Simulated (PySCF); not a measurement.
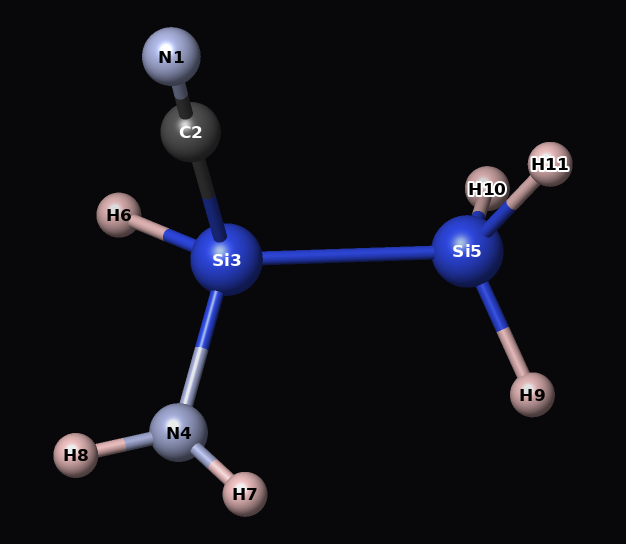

Computed geometry: GFN2-xTB optimisation. No frequency run is at hand to confirm it as a minimum. Properties computed with B3LYP/pcJ-1 indirect spin-spin coupling, non-relativistic, gas phase (PySCF 2.14.0). Isotopes: 13C, 1H, 15N, 29Si.

Give the spin–spin coupling constants of these pairs, with the number of bonds between them: C2/Si3, Si3/N4, Si5/H10, C2/Si5.

```csv
pair,bonds apart,J (Hz)
"C2, Si3",1,−48.4
"Si3, N4",1,9.0
"Si5, H10",1,−204.9
"C2, Si5",2,−11.5
```

The geometry is semi-empirical. Around Si such bond lengths and angles can be off by a tenth of an ångström or more and by several degrees, and values that hang on the shape move with them.

The B3LYP/pcJ-1 indirect spin-spin coupling run behind this (11 atoms in its input) took 33 s of wall time on one thread of Arm Neoverse V1, with a peak memory of 0.81 GiB. The host was shared, so the time is rough.
